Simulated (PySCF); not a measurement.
**NMR shielding calculation, with input and output: CH3F2NS**

- system: CH3F2NS, SMILES N=C=S.F.F
- method: GIAO PBE0/pcSseg-2 NMR shielding, non-relativistic, gas phase (PySCF 2.14.0)

The geometry comes from this level: PBE0-D3(BJ)/def2-SVPD. Figures and captions count atoms from 1; the log counts them from 0 in places.

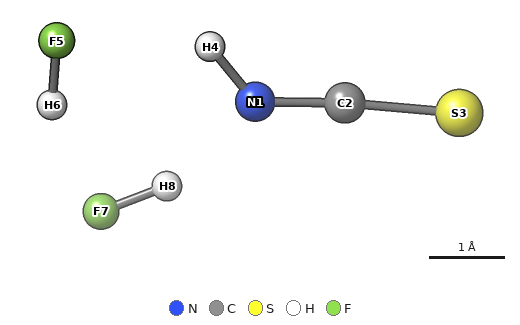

**Figure 1.** The input geometry (ball-and-stick view, seen at a tilt; atoms are numbered from 1 in the order of the input).

## Results in brief

- outcome: converged
- total energy: −692.258274 hartree
- HOMO: −8.35 eV
- LUMO: −2.15 eV
- dipole moment: 2.09 D
- isotropic shielding, N: 149.7 ppm
- isotropic shielding, C: 8.8 ppm
- isotropic shielding, S: 648.3 ppm
- isotropic shielding, H: 22.9 to 25.0 ppm
- isotropic shielding, F: 359.2 to 393.7 ppm
- hardware: 1 CPU thread, shared host
- wall time: 35 s
- peak memory: 0.81 GiB

## Input file
```
{"job": {"kind": "nmr", "xc": "PBE0", "basis": "pcSseg-2"}, "charge": 0, "multiplicity": 1, "parts": [{"atoms": "0-3", "charge": 0, "multiplicity": 1}, {"atoms": "4-5", "charge": 0, "multiplicity": 1}, {"atoms": "6-7", "charge": 0, "multiplicity": 1}]}
N     -0.042770    -0.387569     0.267131
C      0.777416    -1.205839    -0.098335
S      1.735554    -2.329111    -0.601564
H      0.105580     0.532639     0.684802
F     -1.261449     1.971079     1.296641
H     -1.971055     1.416138     1.030382
F     -2.613835    -0.018898     0.372637
H     -1.739880    -0.377788     0.232099
```

The first line tells a small driver script what to run in PySCF; the rest is the geometry in Å.

Launch command:
```bash
OMP_NUM_THREADS=1 python <driver script> task.json out
```

## Output
```
coarse grid: 7808 points
cycle   1  E = -692.1729656286  dE =  3.901e-01  |g| = 7.270e-01  |ddm| = 1.884e+00
cycle   2  E = -692.0849665845  dE =  8.800e-02  |g| = 1.048e+00  |ddm| = 7.676e-01
cycle   3  E = -692.2546099521  dE = -1.696e-01  |g| = 1.319e-01  |ddm| = 5.021e-01
cycle   4  E = -692.2573506596  dE = -2.741e-03  |g| = 7.500e-02  |ddm| = 1.394e-01
cycle   5  E = -692.2588831875  dE = -1.533e-03  |g| = 1.853e-02  |ddm| = 6.331e-02
cycle   6  E = -692.2589583093  dE = -7.512e-05  |g| = 8.307e-03  |ddm| = 1.396e-02
cycle   7  E = -692.2589717677  dE = -1.346e-05  |g| = 1.234e-03  |ddm| = 4.060e-03
cycle   8  E = -692.2589720260  dE = -2.583e-07  |g| = 1.830e-04  |ddm| = 8.931e-04
final grid: 73272 points
cycle   9  E = -692.2582539530  dE = -9.899e-05  |g| = 9.755e-03  |ddm| = 3.201e-02
cycle  10  E = -692.2581792957  dE =  7.466e-05  |g| = 1.910e-02  |ddm| = 1.798e-02
cycle  11  E = -692.2582725126  dE = -9.322e-05  |g| = 2.706e-03  |ddm| = 1.423e-02
cycle  12  E = -692.2582741985  dE = -1.686e-06  |g| = 6.072e-04  |ddm| = 1.717e-03
cycle  13  E = -692.2582742457  dE = -4.716e-08  |g| = 2.132e-04  |ddm| = 3.597e-04
cycle  14  E = -692.2582742551  dE = -9.430e-09  |g| = 9.086e-05  |ddm| = 1.642e-04
cycle  15  E = -692.2582742569  dE = -1.723e-09  |g| = 9.653e-06  |ddm| = 4.400e-05
cycle  16  E = -692.2582742569  dE = -2.331e-11  |g| = 4.269e-06  |ddm| = 8.512e-06
converged SCF energy = -692.2582742569

GIAO shielding tensors (ppm)
atom      isotropic    diamagn.    paramagn.     s11        s22        s33       span
  0 N      149.747     329.004    -179.257     -0.890    102.778    347.353    348.243
  1 C        8.793     257.845    -249.052   -136.830    -99.137    262.345    399.175
  2 S      648.258    1058.391    -410.132    438.392    606.370    900.014    461.622
  3 H       24.971      30.278      -5.307     16.876     18.564     39.475     22.599
  4 F      393.672     466.679     -73.007    342.978    375.280    462.759    119.781
  5 H       25.013      28.317      -3.304     11.983     17.484     45.573     33.590
  6 F      359.178     467.629    -108.450    299.738    330.325    447.473    147.735
  7 H       22.907      25.815      -2.908      9.315     12.856     46.550     37.235

== part 1 alone, relaxed ==
coarse grid: 4392 points
cycle   1  E = -491.4188041017  dE =  4.239e-01  |g| = 2.927e-01  |ddm| = 1.588e+00
cycle   2  E = -491.3979201049  dE =  2.088e-02  |g| = 4.342e-01  |ddm| = 4.276e-01
cycle   3  E = -491.4380608934  dE = -4.014e-02  |g| = 7.139e-02  |ddm| = 2.591e-01
cycle   4  E = -491.4392565039  dE = -1.196e-03  |g| = 1.646e-02  |ddm| = 6.037e-02
cycle   5  E = -491.4393125825  dE = -5.608e-05  |g| = 3.267e-03  |ddm| = 1.287e-02
cycle   6  E = -491.4393106234  dE =  1.959e-06  |g| = 3.912e-03  |ddm| = 4.762e-03
cycle   7  E = -491.4393149492  dE = -4.326e-06  |g| = 2.238e-04  |ddm| = 2.864e-03
final grid: 39320 points
cycle   8  E = -491.4461969737  dE = -1.254e-05  |g| = 8.291e-03  |ddm| = 2.118e-02
cycle   9  E = -491.4461260238  dE =  7.095e-05  |g| = 1.785e-02  |ddm| = 1.763e-02
cycle  10  E = -491.4462134151  dE = -8.739e-05  |g| = 1.530e-03  |ddm| = 1.325e-02
cycle  11  E = -491.4462139122  dE = -4.971e-07  |g| = 5.365e-04  |ddm| = 8.934e-04
cycle  12  E = -491.4462139805  dE = -6.831e-08  |g| = 6.232e-05  |ddm| = 3.815e-04
cycle  13  E = -491.4462139813  dE = -8.424e-10  |g| = 1.758e-05  |ddm| = 5.000e-05
converged SCF energy = -491.4462139813

GIAO shielding tensors (ppm)
atom      isotropic    diamagn.    paramagn.     s11        s22        s33       span
  0 N      155.131     326.052    -170.922     13.306     96.238    355.847    342.541
  1 C       22.210     258.152    -235.942   -118.224    -92.246    277.101    395.325
  2 S      710.633    1058.206    -347.573    519.912    620.055    991.931    472.018
  3 H       27.264      29.898      -2.634     19.869     21.693     40.231     20.362

== part 2 alone, relaxed ==
coarse grid: 1712 points
cycle   1  E = -100.3581341553  dE = -3.814e-02  |g| = 4.992e-01  |ddm| = 6.681e-01
cycle   2  E = -100.3253618009  dE =  3.277e-02  |g| = 7.165e-01  |ddm| = 4.654e-01
cycle   3  E = -100.3977064373  dE = -7.234e-02  |g| = 2.269e-02  |ddm| = 2.548e-01
cycle   4  E = -100.3977758079  dE = -6.937e-05  |g| = 4.241e-03  |ddm| = 9.336e-03
cycle   5  E = -100.3977776223  dE = -1.814e-06  |g| = 2.701e-04  |ddm| = 1.312e-03
final grid: 16976 points
cycle   6  E = -100.3941209326  dE = -2.791e-05  |g| = 3.747e-03  |ddm| = 7.972e-03
cycle   7  E = -100.3941196007  dE =  1.332e-06  |g| = 4.814e-03  |ddm| = 2.654e-03
cycle   8  E = -100.3941226989  dE = -3.098e-06  |g| = 1.826e-04  |ddm| = 1.593e-03
cycle   9  E = -100.3941227029  dE = -3.939e-09  |g| = 1.528e-05  |ddm| = 6.188e-05
cycle  10  E = -100.3941227029  dE = -2.885e-11  |g| = 2.945e-06  |ddm| = 6.412e-06
converged SCF energy = -100.3941227029

GIAO shielding tensors (ppm)
atom      isotropic    diamagn.    paramagn.     s11        s22        s33       span
  0 F      410.885     463.822     -52.937    375.521    375.521    481.614    106.093
  1 H       29.189      29.665      -0.476     21.753     21.753     44.061     22.309
```

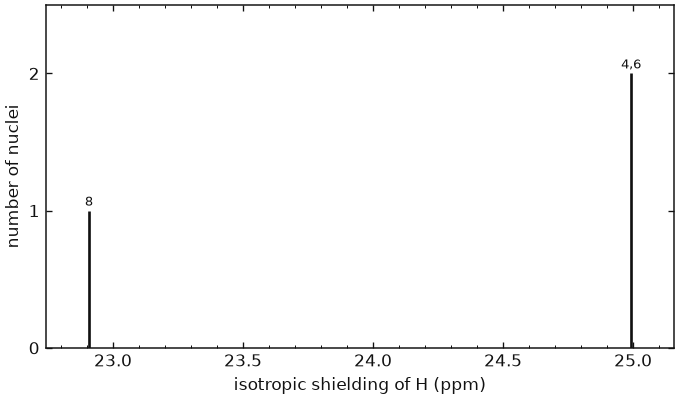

**Figure 2.** Isotropic shieldings of the hydrogen nuclei in this fixed geometry, labelled by atom number; shielding grows to the right, so chemical shift grows to the left. The least shielded is H8 (22.9 ppm), the most shielded H6 (25.0 ppm).

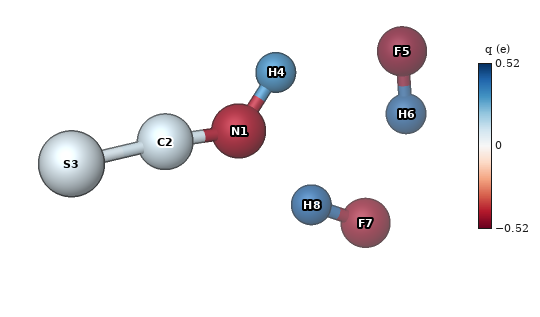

**Figure 3.** IAO charges, as the colour of each atom (ball-and-stick view, seen at an oblique angle; atoms are numbered from 1 in the order of the input). By element: N −0.43, C +0.10, S +0.07, H +0.34 to +0.45 and F −0.50 to −0.47 e.

Hardware: one thread of Arm Neoverse V1. The machine was shared with other jobs.
